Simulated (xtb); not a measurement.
## SiHBrClF: molecular dynamics

System: SiHBrClF.
Method: GFN1-xTB, ALPB solvent dmso (xtb 6.7.1).

The geometry was optimised with GFN2-xTB.

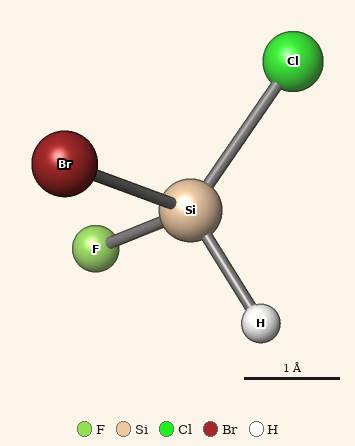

*The starting structure (ball-and-stick view, seen at a tilt).*

Bond lengths as drawn: Br–Si 2.18 Å, Cl–Si 1.99 Å, F–Si 1.60 Å and H–Si 1.44 Å.

Results in brief:

| quantity | value |
| --- | --- |
| outcome | finished |
| trajectory | 10 frames kept, 270 fs |
| electrons treated | 26 |
| potential energy (first step) | −15.888122 hartree |
| dispersion energy (first step) | −0.001892 hartree |
| solvation energy (first step) | −0.006454 hartree |
| basis functions (first step) | 36 |
| hardware | 1 thread of Intel Xeon (Granite Rapids), 176 GiB of memory available, shared host |
| wall time | 1.3 s |
| peak memory | 0.071 GiB |

Notes:

So short a trajectory is not equilibrated.

Input (mol.sdf):
```

     RDKit          3D

  5  4  0  0  0  0  0  0  0  0999 V2000
   -1.3934    0.6825    0.3056 F   0  0  0  0  0  0  0  0  0  0  0  0
    0.0532    0.1117   -0.0622 Si  0  0  1  0  0  4  0  0  0  0  0  0
    1.2345    0.3042    1.5295 Cl  0  0  0  0  0  0  0  0  0  0  0  0
   -0.3172   -1.9813   -0.5655 Br  0  0  0  0  0  0  0  0  0  0  0  0
    0.4729    0.8093   -1.2488 H   0  0  0  0  0  0  0  0  0  0  0  0
  2  1  1  0
  3  2  1  0
  4  2  1  0
  2  5  1  6
M  END
$$$$
```

File detailed.inp:
```
$chrg 0
$spin 0
$md
   temp=200
   time=0.3
   step=1
   dump=30
   hmass=1
   shake=0
   sccacc=5
$end
```

Run as:
```bash
xtb mol.sdf --gfn 1 --alpb dmso --input detailed.inp --md | tee mol.out
```

Output:
```
* xtb version 6.7.1
   ID    Z sym.   atoms
    1    9 F      1
    2   14 Si     2
    3   17 Cl     3
    4   35 Br     4
    5    1 H      5

           -------------------------------------------------
          |                Calculation Setup                |
           -------------------------------------------------

          program call               : xtb mol.sdf --gfn 1 --alpb dmso --input detailed.inp --md
          coordinate file            : mol.sdf
          omp threads                :                     1

           -------------------------------------------------
          |                 G F N 1 - x T B                 |
           -------------------------------------------------

      * Hamiltonian:
        H0-scaling (s, p, d)           1.850000    2.250000    2.000000
        zeta-weighting                 0.000000
      * Dispersion:
        s8                             2.400000
        a1                             0.630000
        a2                             5.000000
        s9                             0.000000
      * Repulsion:
        kExp                           1.500000
        rExp                           1.000000
      * Coulomb:
        alpha                          2.000000
        third order                    atomic
        anisotropic                    false
      * Halogen bond correction:
        rad-scale                      1.300000
        damping                        0.440000

      * Solvation model:               ALPB
        Solvent                        dmso
        Parameter file                 internal GFN1-xTB/ALPB
        Dielectric constant                4.6680E+01
        Reference state                gsolv [1 M gas/solution]
        Free energy shift                  7.6243E-03 Eh       4.7843E+00 kcal/mol
        Temperature                        2.0000E+02 K
        Density                            1.1000E+00 kg/L
        Solvent mass                       7.8130E+01 g/mol
        Interaction kernel             P16
        Born radius scaling (c1)           1.7672E+00
        Born radii integrator          GBOBC
        Born offset                        0.0000E+00 a0       0.0000E+00 AA
        H-bond correction              true
        Ion screening                  false
        Surface tension                    1.0000E-05 Eh       1.5569E+01 dyn/cm
        Grid points                               230 per atom

          ...................................................
          :                      SETUP                      :
          :.................................................:
          :  # basis functions                  36          :
          :  # atomic orbitals                  33          :
          :  # shells                           13          :
          :  # electrons                        26          :
          :  # halogen bonds                     0          :
          :  max. iterations                   250          :
          :  Hamiltonian                  GFN1-xTB          :
          :  restarted?                      false          :
          :  GBSA solvation                   true          :
          :  PC potential                    false          :
          :  electronic temp.          300.0000000     K    :
          :  accuracy                    1.0000000          :
          :  -> integral cutoff          0.2500000E+02      :
          :  -> integral neglect         0.1000000E-07      :
          :  -> SCF convergence          0.1000000E-05 Eh   :
          :  -> wf. convergence          0.2000000E-04 e    :
          :  Broyden damping             0.4000000          :
          :  net charge                          0          :
          :  unpaired electrons                  0          :
          ...................................................

 iter      E             dE          RMSdq      gap      omega  full diag
   1    -15.9397043 -0.159397E+02  0.726E+00    7.17       0.0  T
   2    -15.9446106 -0.490628E-02  0.415E+00    7.37       1.0  T
   3    -15.9295252  0.150853E-01  0.149E+00    6.86       1.0  T
   4    -15.9475548 -0.180295E-01  0.232E-01    7.24       1.0  T
   5    -15.9476067 -0.519253E-04  0.653E-02    7.22       1.0  T
   6    -15.9476318 -0.250829E-04  0.839E-03    7.23       5.3  T
   7    -15.9476320 -0.191934E-06  0.144E-03    7.23      31.1  T
   8    -15.9476320 -0.193621E-08  0.492E-04    7.23      90.9  T
   9    -15.9476320 -0.231813E-08  0.602E-05    7.23     743.4  T
  10    -15.9476320 -0.159446E-10  0.228E-05    7.23    1962.2  T

   *** convergence criteria satisfied after 10 iterations ***

         #    Occupation            Energy/Eh            Energy/eV
      -------------------------------------------------------------
         1        2.0000           -0.9201839             -25.0395
       ...           ...                  ...                  ...
         7        2.0000           -0.5309010             -14.4466
         8        2.0000           -0.4941751             -13.4472
         9        2.0000           -0.4861008             -13.2275
        10        2.0000           -0.4814565             -13.1011
        11        2.0000           -0.4595235             -12.5043
        12        2.0000           -0.4529966             -12.3267
        13        2.0000           -0.4499357             -12.2434 (HOMO)
        14                         -0.1842308              -5.0132 (LUMO)
        15                         -0.1641693              -4.4673
        16                         -0.1578772              -4.2961
        17                         -0.1088889              -2.9630
        18                         -0.1007212              -2.7408
       ...                                ...                  ...
        33                          1.4638784              39.8342
      -------------------------------------------------------------
                  HL-Gap            0.2657049 Eh            7.2302 eV
             Fermi-level           -0.3170832 Eh           -8.6283 eV

 SCC (total)                   0 d,  0 h,  0 min,  0.005 sec
 SCC setup                      ...        0 min,  0.000 sec (  2.599%)
 Dispersion                     ...        0 min,  0.000 sec (  0.298%)
 classical contributions        ...        0 min,  0.000 sec (  0.095%)
 integral evaluation            ...        0 min,  0.001 sec ( 26.350%)
 iterations                     ...        0 min,  0.001 sec ( 30.917%)
 molecular gradient             ...        0 min,  0.002 sec ( 38.481%)
 printout                       ...        0 min,  0.000 sec (  1.161%)

         :::::::::::::::::::::::::::::::::::::::::::::::::::::
         ::                     SUMMARY                     ::
         :::::::::::::::::::::::::::::::::::::::::::::::::::::
         :: total energy             -15.888121722953 Eh    ::
         :: total w/o Gsasa/hb       -15.883110520368 Eh    ::
         :: gradient norm              0.037523247377 Eh/a0 ::
         :: HOMO-LUMO gap              7.230198998060 eV    ::
         ::.................................................::
         :: SCC energy               -15.947631970933 Eh    ::
         :: -> electrostatic           0.016772119133 Eh    ::
         :: -> Gsolv                  -0.006453859370 Eh    ::
         ::    -> Gelec               -0.001442656785 Eh    ::
         ::    -> Gsasa               -0.012584887969 Eh    ::
         ::    -> Ghb                 -0.000050593621 Eh    ::
         ::    -> Gshift               0.007624279005 Eh    ::
         :: repulsion energy           0.061401835934 Eh    ::
         :: dispersion energy         -0.001891587955 Eh    ::
         :: halogen bond corr.         0.000000000000 Eh    ::
         :: add. restraining           0.000000000000 Eh    ::
         :: total charge              -0.000000000000 e     ::
         :::::::::::::::::::::::::::::::::::::::::::::::::::::

           -------------------------------------------------
          |                Property Printout                |
           -------------------------------------------------

    * Orbital Energies and Occupations

         #    Occupation            Energy/Eh            Energy/eV
      -------------------------------------------------------------
         1        2.0000           -0.9201839             -25.0395
         2        2.0000           -0.8340076             -22.6945
         3        2.0000           -0.7166961             -19.5023
         4        2.0000           -0.5945139             -16.1775
         5        2.0000           -0.5477726             -14.9057
         6        2.0000           -0.5462947             -14.8654
         7        2.0000           -0.5309010             -14.4466
         8        2.0000           -0.4941751             -13.4472
         9        2.0000           -0.4861008             -13.2275
        10        2.0000           -0.4814565             -13.1011
        11        2.0000           -0.4595235             -12.5043
        12        2.0000           -0.4529966             -12.3267
        13        2.0000           -0.4499357             -12.2434 (HOMO)
        14                         -0.1842308              -5.0132 (LUMO)
        15                         -0.1641693              -4.4673
        16                         -0.1578772              -4.2961
        17                         -0.1088889              -2.9630
        18                         -0.1007212              -2.7408
        19                         -0.0966555              -2.6301
        20                         -0.0733475              -1.9959
        21                         -0.0647497              -1.7619
        22                         -0.0516665              -1.4059
        23                         -0.0493003              -1.3415
        24                         -0.0474760              -1.2919
       ...                                ...                  ...
        33                          1.4638784              39.8342
      -------------------------------------------------------------
                  HL-Gap            0.2657049 Eh            7.2302 eV
             Fermi-level           -0.3170832 Eh           -8.6283 eV

  Mulliken/CM5 charges         n(s)   n(p)   n(d)
     1F    -0.26149 -0.24244   1.766  5.496  0.000
     2Si    0.43198  0.20494   1.067  1.411  1.090
     3Cl   -0.07460 -0.02541   1.885  5.200 -0.010
     4Br   -0.06515  0.00105   1.907  5.177 -0.018
     5H    -0.03074  0.06186   1.031  0.000  0.000

Wiberg/Mayer (AO) data.
largest (>0.10) Wiberg bond orders for each atom

 ---------------------------------------------------------------------------
     #   Z sym  total        # sym  WBO       # sym  WBO       # sym  WBO
 ---------------------------------------------------------------------------
     1   9 F    1.274 --     2 Si   1.220
     2  14 Si   4.920 --     3 Cl   1.416     4 Br   1.357     1 F    1.220
                             5 H    0.927
     3  17 Cl   1.497 --     2 Si   1.416
     4  35 Br   1.438 --     2 Si   1.357
     5   1 H    0.993 --     2 Si   0.927
 ---------------------------------------------------------------------------

Topologies differ in bond orders
Writing corrected topology to xtbtopo.sdf

 dipole moment from electron density (au)
     X       Y       Z
   0.4839   0.3410  -0.2890  total (Debye):    1.674

           -------------------------------------------------
          | TOTAL ENERGY              -15.888121722953 Eh   |
          | GRADIENT NORM               0.037523247377 Eh/α |
          | HOMO-LUMO GAP               7.230198998060 eV   |
           -------------------------------------------------
           -------------------------------------------------
          |               Molecular Dynamics                |
           -------------------------------------------------
 trajectories on xtb.trj or xtb.trj.<n>

 MD time /ps        :    0.30
 dt /fs             :    1.00
 SCC accuracy       :    5.00
 temperature /K     :  200.00
 max steps          :   300
 block length (av.) :  5000
 dumpstep(trj) /fs  :   30.00    30
 dumpstep(coords)/fs: 1000.00  1000
 H atoms mass (amu) :     1
 # deg. of freedom  :    15
 SHAKE off
 Berendsen THERMOSTAT on
         time (ps)    <Epot>      Ekin   <T>   T     Etot
      0    0.00      0.00000   0.0076    0.    0.   -15.88052
    200    0.20    -15.80719   0.0037  167.  154.   -15.88045
 average properties
 Epot               :  -15.833376603899360
 Epot (accurate SCC):  -15.886090444906930
 Ekin               :   3.9761607339570248E-003
 Etot               :  -15.829400443165403
 T                  :   167.40979171250208
 normal exit of md()

------------------------------------------------------------------------
------------------------------------------------------------------------
 total:
 *  cpu-time:     0 d,  0 h,  0 min,  1.211 sec
 * ratio c/w:     1.000 speedup
 SCF:
 *  cpu-time:     0 d,  0 h,  0 min,  0.005 sec
 * ratio c/w:     1.000 speedup
 MD:
 *  cpu-time:     0 d,  0 h,  0 min,  1.203 sec
 * ratio c/w:     1.000 speedup
```

Standard error:
```
normal termination of xtb
```

Trajectory as extended XYZ (Å, eV, eV/Å), 10 frames, from step=0 to step=9:
```
5
Properties=species:S:1:pos:R:3 step=0 time_fs=0.0 energy=-432.33782
F    -1.3934    0.6825    0.3056
Si    0.0532    0.1117   -0.0622
Cl    1.2345    0.3042    1.5295
Br   -0.3172   -1.9813   -0.5655
H     0.4729    0.8093   -1.2488
5
Properties=species:S:1:pos:R:3 step=1 time_fs=30.0 energy=-432.29533
F    -1.4289    0.6517    0.2507
Si    0.0440    0.1940   -0.0549
Cl    1.2700    0.2826    1.5477
Br   -0.3203   -1.9968   -0.5614
H     0.4698    1.0287   -1.2026
5
Properties=species:S:1:pos:R:3 step=2 time_fs=60.0 energy=-432.30732
F    -1.4357    0.7651    0.2692
Si    0.0124    0.1129   -0.0151
Cl    1.2697    0.3079    1.5355
Br   -0.3091   -2.0053   -0.5751
H     0.6040    0.9344   -1.1486
5
Properties=species:S:1:pos:R:3 step=3 time_fs=90.0 energy=-432.28430
F    -1.3711    0.8722    0.3499
Si    0.0053    0.1005   -0.0078
Cl    1.2381    0.3511    1.5416
Br   -0.3061   -2.0439   -0.5977
H     0.4606    0.7982   -1.2953
5
Properties=species:S:1:pos:R:3 step=4 time_fs=120.0 energy=-432.22063
F    -1.3058    0.8500    0.4067
Si    0.0177    0.1392   -0.0510
Cl    1.2144    0.3797    1.5621
Br   -0.3158   -2.0665   -0.6051
H     0.4824    0.9242   -1.2963
5
Properties=species:S:1:pos:R:3 step=5 time_fs=150.0 energy=-432.25031
F    -1.3383    0.7418    0.3574
Si    0.0531    0.0692   -0.0426
Cl    1.2179    0.3745    1.5439
Br   -0.3237   -2.0135   -0.5892
H     0.6177    0.8931   -1.2224
5
Properties=species:S:1:pos:R:3 step=6 time_fs=180.0 energy=-432.22062
F    -1.4571    0.6516    0.2502
Si    0.0846    0.1646   -0.0241
Cl    1.2907    0.3528    1.5764
Br   -0.3374   -2.0166   -0.5840
H     0.4942    0.9520   -1.2695
5
Properties=species:S:1:pos:R:3 step=7 time_fs=210.0 energy=-432.27392
F    -1.4293    0.6674    0.2154
Si    0.0246    0.0993    0.0062
Cl    1.2875    0.3312    1.5427
Br   -0.3222   -1.9872   -0.5727
H     0.5591    0.8991   -1.1667
5
Properties=species:S:1:pos:R:3 step=8 time_fs=240.0 energy=-432.34619
F    -1.3950    0.7906    0.3128
Si    0.0056    0.1558   -0.0446
Cl    1.2483    0.3205    1.5415
Br   -0.3060   -2.0326   -0.5776
H     0.5342    0.9815   -1.1620
5
Properties=species:S:1:pos:R:3 step=9 time_fs=270.0 energy=-432.31612
F    -1.3437    0.8855    0.4152
Si    0.0148    0.1258   -0.0768
Cl    1.1862    0.3212    1.5215
Br   -0.2919   -2.0424   -0.5799
H     0.3730    0.7748   -1.3119
```

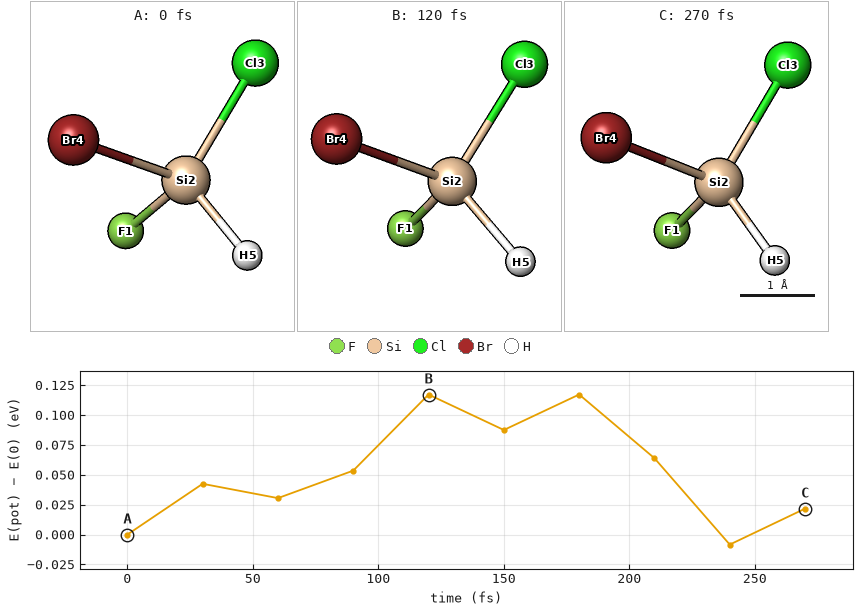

*Frames of the molecular dynamics (ball-and-stick, seen at a tilt) above the curves, on which the letters mark them.*

The trajectory kept here has 10 frames over 270 fs. The potential energy ends 0.022 eV above its first value. After an unweighted best fit of the last frame on the first, the root-mean-square displacement is 0.11 Å.
